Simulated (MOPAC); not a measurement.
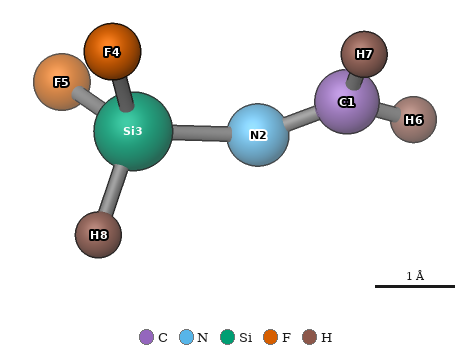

Fig. 1: The structure as given in the input (ball-and-stick view, seen at a tilt; atoms are numbered from 1 in the order of the input). Bond lengths as drawn: C–H 1.09 Å, C–N 1.25 Å, F–Si 1.59 to 1.60 Å, H–Si 1.44 Å and N–Si 1.71 Å.

## CH3F2NSi: property calculation

The run: property calculation of CH3F2NSi. Method and program: PM7-HH, closed shell, dispersion built in, COSMO solvent benzene (MOPAC 23.2.5).

The geometry comes from this level: GFN2-xTB.

**The input (run.mop)**
```
PM7-HH EPS=2.27 PI 1SCF ENPART PL AUX(PRECISION=6) THREADS=1
CH3F2NSi

C   0.40590 1  1.53284 1  0.09703 1
N  -0.27165 1  0.53539 1  0.41746 1
Si -0.40886 1 -1.09809 1 -0.05914 1
F   0.73695 1 -1.67759 1 -1.02067 1
F  -0.18277 1 -1.94654 1  1.26951 1
H   0.22841 1  2.47632 1  0.60838 1
H   1.18657 1  1.53549 1 -0.66868 1
H  -1.69454 1 -1.35781 1 -0.64389 1
```

**File mol.xyz**
```
8
CH3F2NSi
C      0.405900     1.532840     0.097030
N     -0.271650     0.535390     0.417460
Si    -0.408860    -1.098090    -0.059140
F      0.736950    -1.677590    -1.020670
F     -0.182770    -1.946540     1.269510
H      0.228410     2.476320     0.608380
H      1.186570     1.535490    -0.668680
H     -1.694540    -1.357810    -0.643890
```

Run on 1 thread of Arm Neoverse N1, 16 GiB of memory available, shared host.

Run as:
```bash
obabel mol.xyz -omop -xk "PM7-HH EPS=2.27 PI 1SCF ENPART PL AUX(PRECISION=6) THREADS=1" -O run.mop
mopac run.mop
```

**Output**
```
MOPAC v23.2.5
PM7-HH CALCULATION RESULTS

 *  PM7        - The PM7 Hamiltonian to be used
 *  EPS=2.27   - USE COSMO IMPLICIT SOLVATION MODEL
 *  1SCF       - DO 1 SCF AND THEN STOP
 *  THREADS=1  - MULTI-THREADING NOT USED
 *  AUX        - OUTPUT AUXILIARY INFORMATION
 *  ENPART     - ENERGY TO BE PARTITIONED INTO COMPONENTS
 *  PI         - BONDS MATRIX, SPLIT INTO SIGMA-PI-DELL COMPONENTS, TO BE PRINTED
 *  PL         - MONITOR CONVERGENCE IN DENSITY MATRIX
PM7-HH EPS=2.27 PI 1SCF ENPART PL AUX(PRECISION=6) THREADS=1
 CH3F2NSi

   ATOM   CHEMICAL          X               Y               Z
  NUMBER   SYMBOL      (ANGSTROMS)     (ANGSTROMS)     (ANGSTROMS)

     1       C          0.40590000  *   1.53284000  *   0.09703000  *
     2       N         -0.27165000  *   0.53539000  *   0.41746000  *
     3      Si         -0.40886000  *  -1.09809000  *  -0.05914000  *
     4       F          0.73695000  *  -1.67759000  *  -1.02067000  *
     5       F         -0.18277000  *  -1.94654000  *   1.26951000  *
     6       H          0.22841000  *   2.47632000  *   0.60838000  *
     7       H          1.18657000  *   1.53549000  *  -0.66868000  *
     8       H         -1.69454000  *  -1.35781000  *  -0.64389000  *

          CARTESIAN COORDINATES

    NO.       ATOM           X           Y           Z

     1         C          0.4059      1.5328      0.0970
     2         N         -0.2717      0.5354      0.4175
     3        Si         -0.4089     -1.0981     -0.0591
     4         F          0.7370     -1.6776     -1.0207
     5         F         -0.1828     -1.9465      1.2695
     6         H          0.2284      2.4763      0.6084
     7         H          1.1866      1.5355     -0.6687
     8         H         -1.6945     -1.3578     -0.6439

           Empirical Formula: C H3 N Si F2  =     8 atoms

      MOLECULAR POINT GROUP   :   C1

      RHF CALCULATION, NO. OF DOUBLY OCCUPIED LEVELS = 15

 ITERATION   1 PLS= 0.100E+01 0.000E+00 ENERGY     3536.812737 DELTAE 3436.8127373
 ITERATION   2 PLS= 0.109E+01 0.000E+00 ENERGY      -85.739879 DELTAE-3622.5526160
 ITERATION   3 PLS= 0.103E+00 0.000E+00 ENERGY     -145.177201 DELTAE  -59.4373225
 ITERATION   4 PLS= 0.635E-01 0.000E+00 ENERGY     -205.272073 DELTAE  -60.0948723
 ITERATION   5 PLS= 0.272E-01 0.000E+00 ENERGY     -177.090959 DELTAE   28.1811143
 ITERATION   6 PLS= 0.343E-01 0.000E+00 ENERGY     -180.259418 DELTAE   -3.1684590
 ITERATION   7 PLS= 0.216E-01 0.000E+00 ENERGY     -183.860964 DELTAE   -3.6015456
 ITERATION   8 PLS= 0.297E-02 0.000E+00 ENERGY     -181.637578 DELTAE    2.2233855
 ITERATION   9 PLS= 0.990E-03 0.000E+00 ENERGY     -181.642827 DELTAE   -0.0052487
 ITERATION  10 PLS= 0.456E-03 0.000E+00 ENERGY     -181.645182 DELTAE   -0.0023552
 ITERATION  11 PLS= 0.146E-03 0.000E+00 ENERGY     -181.644303 DELTAE    0.0008787
 ITERATION   1 PLS= 0.942E-04 0.000E+00 ENERGY     -184.394432 DELTAE -284.3944319
 ITERATION   2 PLS= 0.929E-02 0.000E+00 ENERGY     -184.572059 DELTAE   -0.1776276
 ITERATION   3 PLS= 0.316E-02 0.000E+00 ENERGY     -184.599625 DELTAE   -0.0275656
 ITERATION   4 PLS= 0.151E-02 0.000E+00 ENERGY     -184.614397 DELTAE   -0.0147715
 ITERATION   5 PLS= 0.286E-03 0.000E+00 ENERGY     -184.608367 DELTAE    0.0060296
 ITERATION   6 PLS= 0.181E-03 0.000E+00 ENERGY     -184.608456 DELTAE   -0.0000895
 ITERATION   7 PLS= 0.111E-03 0.000E+00 ENERGY     -184.608578 DELTAE   -0.0001219

 -------------------------------------------------------------------------------
 PM7-HH EPS=2.27 PI 1SCF ENPART PL AUX(PRECISION=6) THREADS=1
 CH3F2NSi

     1SCF WAS SPECIFIED, SO BFGS WAS NOT USED
     SCF FIELD WAS ACHIEVED

                              PM7-HH CALCULATION

          FINAL HEAT OF FORMATION =       -184.60851 KCAL/MOL =    -772.40199 KJ/MOL
          VAN DER WAALS AREA      =        116.98 SQUARE ANGSTROMS

          DIELECTRIC ENERGY       =         -0.13866 EV
          COSMO AREA              =        116.98 SQUARE ANGSTROMS
          COSMO VOLUME            =        104.27 CUBIC ANGSTROMS

          IONIZATION POTENTIAL    =         10.157679 EV
          HOMO LUMO ENERGIES (EV) =        -10.158 -0.407
          NO. OF FILLED LEVELS    =         15
          MOLECULAR WEIGHT        =         95.1237         POINT GROUP:  C1

          MOLECULAR DIMENSIONS (Angstroms)

            Atom       Atom       Distance
            H     6    F     5     4.49086
            H     8    F     4     2.48093
            F     4    F     5     2.04750

          SCF CALCULATIONS        =          2

          WALL-CLOCK TIME         =      0.039 SECONDS
          COMPUTATION TIME        =      0.018 SECONDS

   ATOM   CHEMICAL          X               Y               Z
  NUMBER   SYMBOL      (ANGSTROMS)     (ANGSTROMS)     (ANGSTROMS)

     1       C          0.40590000  *   1.53284000  *   0.09703000  *
     2       N         -0.27165000  *   0.53539000  *   0.41746000  *
     3      Si         -0.40886000  *  -1.09809000  *  -0.05914000  *
     4       F          0.73695000  *  -1.67759000  *  -1.02067000  *
     5       F         -0.18277000  *  -1.94654000  *   1.26951000  *
     6       H          0.22841000  *   2.47632000  *   0.60838000  *
     7       H          1.18657000  *   1.53549000  *  -0.66868000  *
     8       H         -1.69454000  *  -1.35781000  *  -0.64389000  *

                             CARTESIAN COORDINATES

   1    C        0.405900000     1.532840000     0.097030000
   2    N       -0.271650000     0.535390000     0.417460000
   3   Si       -0.408860000    -1.098090000    -0.059140000
   4    F        0.736950000    -1.677590000    -1.020670000
   5    F       -0.182770000    -1.946540000     1.269510000
   6    H        0.228410000     2.476320000     0.608380000
   7    H        1.186570000     1.535490000    -0.668680000
   8    H       -1.694540000    -1.357810000    -0.643890000

           Empirical Formula: C H3 N Si F2  =     8 atoms

      MOLECULAR POINT GROUP   :   C1

                  EIGENVALUES
 -40.71093 -40.48965 -36.63897 -23.11260 -18.08178 -17.16023 -16.95755 -16.66808
 -15.96739 -15.72246 -15.40101 -14.87092 -14.18599 -13.05893 -10.15768  -0.40722
   0.14344   0.56441   1.65724   4.42879   4.73269   5.00333   6.14986  22.44744
  22.96853  23.03281  23.79700  24.22217

              NET ATOMIC CHARGES AND DIPOLE CONTRIBUTIONS

  ATOM NO.   TYPE          CHARGE      No. of ELECS.   s-Pop       p-Pop       d-Pop
    1          C           0.082827        3.9172     1.10800     2.80917
    2          N          -0.477720        5.4777     1.64699     3.83072
    3         Si           0.586564        3.4134     0.81774     2.28483     0.31087
    4          F          -0.330948        7.3309     1.92740     5.40355
    5          F          -0.310239        7.3102     1.92540     5.38484
    6          H           0.164539        0.8355     0.83546
    7          H           0.135244        0.8648     0.86476
    8          H           0.149731        0.8503     0.85027
 DIPOLE           X         Y         Z       TOTAL
 POINT-CHG.    -1.534     3.833    -1.772     4.493
 HYBRID         1.517    -0.406     0.298     1.599
 SUM           -0.017     3.427    -1.473     3.730

          ATOMIC ORBITAL ELECTRON POPULATIONS

     Atom    s        px        py        pz      x^2-y^2     xz        z^2       yz        xy
    1  C   1.10800   0.89462   0.96075   0.95380
    2  N   1.64699   1.31972   1.14930   1.36171
    3 Si   0.81774   0.91944   0.71273   0.65266   0.06922   0.06188   0.05834   0.07289   0.04853
    4  F   1.92740   1.72042   1.88535   1.79778
    5  F   1.92540   1.93158   1.81391   1.63935
    6  H   0.83546
    7  H   0.86476
    8  H   0.85027

          SIGMA-PI BOND-ORDER MATRIX

                 S-SIGMA    P-SIGMA      P-PI     S-SIGMA    P-SIGMA      P-PI
                  C  1       C  1       C  1       N  2       N  2       N  2
------------------------------------------------------------------------------
 S-SIGMA  C  1   0.956249
 P-SIGMA  C  1   0.000000   1.894682
   P-PI   C  1   0.000000   0.000000   0.985203
 S-SIGMA  N  2   0.053148   0.180243   0.000059   0.440269
 P-SIGMA  N  2   0.256565   0.433730   0.000593   0.000000   1.318434
   P-PI   N  2   0.001101   0.005985   0.949857   0.000000   0.000000   1.184839
 S-SIGMA Si  3   0.000094   0.001155   0.001503   0.065794   0.163770   0.008844
 P-SIGMA Si  3   0.000733   0.014080   0.001602   0.121164   0.402991   0.025027
   P-PI  Si  3   0.001762   0.006831   0.006763   0.006032   0.022067   0.155217
 D-SIGMA Si  3   0.000000   0.000000   0.000000   0.000000   0.000000   0.000000
   D-PI  Si  3   0.000000   0.000000   0.000000   0.000000   0.000000   0.000000
  D-DELL Si  3   0.000000   0.000000   0.000000   0.000000   0.000000   0.000000
 S-SIGMA  F  4   0.000001   0.000001   0.000006   0.000002   0.000575   0.000174
 P-SIGMA  F  4   0.000276   0.000084   0.000241   0.000205   0.021575   0.006713
   P-PI   F  4   0.000512   0.001010   0.001396   0.001797   0.002090   0.003080
 S-SIGMA  F  5   0.000003   0.000007   0.000101   0.000105   0.000272   0.000136
 P-SIGMA  F  5   0.000814   0.000254   0.011315   0.005931   0.002694   0.001926
   P-PI   F  5   0.000108   0.000592   0.001785   0.000070   0.001175   0.013591
 S-SIGMA  H  6   0.324192   0.616238   0.001007   0.001958   0.000093   0.002369
 S-SIGMA  H  7   0.316730   0.634422   0.000594   0.001680   0.009996   0.005523
 S-SIGMA  H  8   0.000210   0.000050   0.008382   0.002082   0.000247   0.005296

                 S-SIGMA    P-SIGMA      P-PI     D-SIGMA      D-PI      D-DELL
                 Si  3      Si  3      Si  3      Si  3      Si  3      Si  3
------------------------------------------------------------------------------
 S-SIGMA Si  3   0.910732
 P-SIGMA Si  3   0.000000   2.280796
   P-PI  Si  3   0.000000   0.000000   0.359030
 D-SIGMA Si  3   0.000000   0.000000   0.000000   0.000000
   D-PI  Si  3   0.000000   0.000000   0.000000   0.000000   0.000000
  D-DELL Si  3   0.000000   0.000000   0.000000   0.000000   0.000000   0.000000
 S-SIGMA  F  4   0.018797   0.036173   0.000123   0.000000   0.000000   0.000000
 P-SIGMA  F  4   0.128318   0.527808   0.000713   0.000000   0.000000   0.000000
   P-PI   F  4   0.001191   0.001819   0.075004   0.000000   0.000000   0.000000
 S-SIGMA  F  5   0.020835   0.035650   0.000177   0.000000   0.000000   0.000000
 P-SIGMA  F  5   0.140672   0.527806   0.000839   0.000000   0.000000   0.000000
   P-PI   F  5   0.000840   0.000922   0.081762   0.000000   0.000000   0.000000
 S-SIGMA  H  6   0.004475   0.017530   0.000997   0.000000   0.000000   0.000000
 S-SIGMA  H  7   0.000064   0.006410   0.000537   0.000000   0.000000   0.000000
 S-SIGMA  H  8   0.354380   0.561082   0.000205   0.000000   0.000000   0.000000

                 S-SIGMA    P-SIGMA      P-PI     S-SIGMA    P-SIGMA      P-PI
                  F  4       F  4       F  4       F  5       F  5       F  5
------------------------------------------------------------------------------
 S-SIGMA  F  4   0.056759
 P-SIGMA  F  4   0.000000   0.709873
   P-PI   F  4   0.000000   0.000000   0.100736
 S-SIGMA  F  5   0.000008   0.000568   0.000030   0.058114
 P-SIGMA  F  5   0.000571   0.018844   0.000373   0.000000   0.713522
   P-PI   F  5   0.000039   0.000400   0.007165   0.000000   0.000000   0.116968
 S-SIGMA  H  6   0.000007   0.000528   0.000036   0.000003   0.000022   0.000667
 S-SIGMA  H  7   0.000030   0.000727   0.000373   0.000021   0.000179   0.000758
 S-SIGMA  H  8   0.000253   0.002872   0.004859   0.000198   0.001283   0.007093

                 S-SIGMA    S-SIGMA    S-SIGMA
                  H  6       H  7       H  8
------------------------------------------
 S-SIGMA  H  6   0.972654
 S-SIGMA  H  7   0.002255   0.980681
 S-SIGMA  H  8   0.000275   0.000382   0.949149

            For more detail of energy partitioning, add keyword 'LARGE'

                    Total contribution from hydrogen bonds:         0.000 disp.:   -0.296 Tot:    -0.296 kcal/mol

***  SUMMARY OF ENERGY PARTITION  ***
 ---------------------------------------
     ONE-CENTER TERMS

 ELECTRON-NUCLEAR  (ONE-ELECTRON)        -2197.1428 EV
 ELECTRON-ELECTRON (TWO-ELECTRON)          915.5654 EV

 TOTAL OF ONE-CENTER TERMS               -1281.5774 EV
 ---------------------------------------
     TWO-CENTER TERMS

 RESONANCE ENERGY                         -109.8225 EV
 EXCHANGE ENERGY                           -39.4967 EV

 EXCHANGE + RESONANCE ENERGY:             -149.3192 EV

 ELECTRON-ELECTRON REPULSION              1934.1517 EV
 ELECTRON-NUCLEAR ATTRACTION             -3929.2436 EV
 NUCLEAR-NUCLEAR REPULSION                2039.6876 EV

 TOTAL ELECTROSTATIC INTERACTION            44.5956 EV

 GRAND TOTAL OF TWO-CENTER TERMS          -104.7235 EV
 ---------------------------------------
 ETOT (EONE + ETWO)                      -1386.3010 EV

 *                    *
 * JOB ENDED NORMALLY *
 *                    *

 TOTAL JOB TIME:             0.05 SECONDS

 == MOPAC DONE ==
```

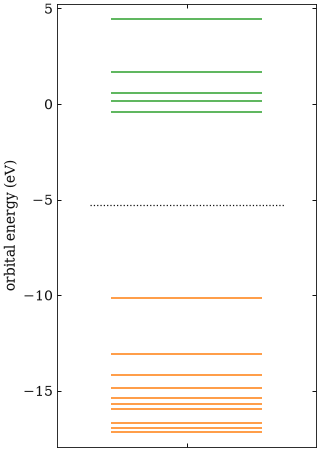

Fig. 2: Orbital energies near the frontier; the dotted line parts filled from empty levels, and levels within 0.02 eV of each other stand side by side. Highest filled −10.16 eV, lowest empty −0.41 eV, 9.75 eV apart.

**Summary**

```tsv
quantity	value
outcome	converged
heat of formation	−184.61 kcal/mol
basis functions	28
HOMO	−10.16 eV
LUMO	−0.41 eV
dipole moment	3.73 D
peak memory	0.073 GiB
```

**Remarks**

MOPAC's energies along a path are heats of formation.
